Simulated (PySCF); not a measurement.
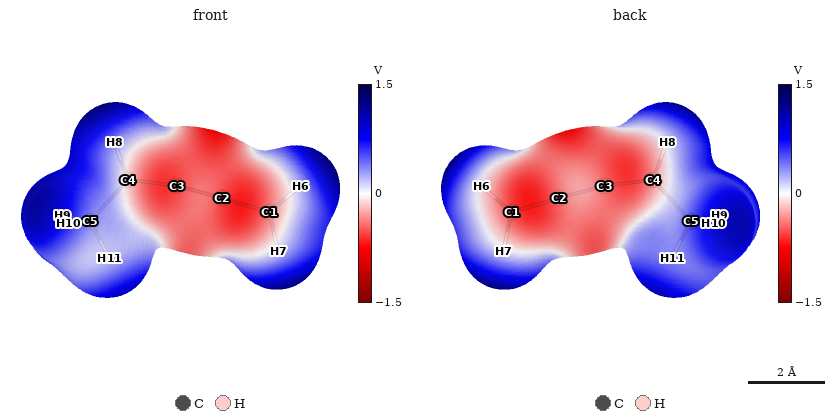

C₅H₆ (SMILES C=C=C=CC). The molecular electrostatic potential painted on the density surface at 0.004 e/bohr³, seen from the front and from behind; red is negative and blue positive.

Geometry: GFN2-xTB, MD frame at 250 fs, 300 K.

The calculation used PySCF 2.14.0, PBE0/pcSseg-1, SCF density, gas phase, non-relativistic.

| atom | x (Å) | y (Å) | z (Å) |
| --- | --- | --- | --- |
| C | 2.5949 | -0.7924 | 0.0011 |
| C | 1.3630 | -0.3583 | -0.1418 |
| C | 0.1711 | 0.0269 | -0.0311 |
| C | -1.1143 | 0.2451 | 0.0823 |
| C | -2.1719 | -0.8093 | 0.0067 |
| H | 3.4445 | -0.1403 | 0.1706 |
| H | 2.7713 | -1.8291 | -0.0396 |
| H | -1.4340 | 1.2725 | 0.2731 |
| H | -2.9165 | -0.6117 | 0.7823 |
| H | -2.7521 | -0.8082 | -0.9458 |
| H | -1.7104 | -1.8004 | 0.0486 |

Describe the electrostatic potential map.

Answer. The most negative region (about −0.7 V) lies over C1, C2 and C3, the most positive (about +1.3 V) over H6, H7 and H8.

How polar is the molecule by this calculation?

Answer. Its dipole moment is 0.82 D.

Time and hardware: the PBE0/pcSseg-1 NMR shielding run behind this (11 atoms in its input) took 9 s on one thread of Arm Neoverse V1, with a peak memory of 0.51 GiB. The host was shared, so the time is rough.
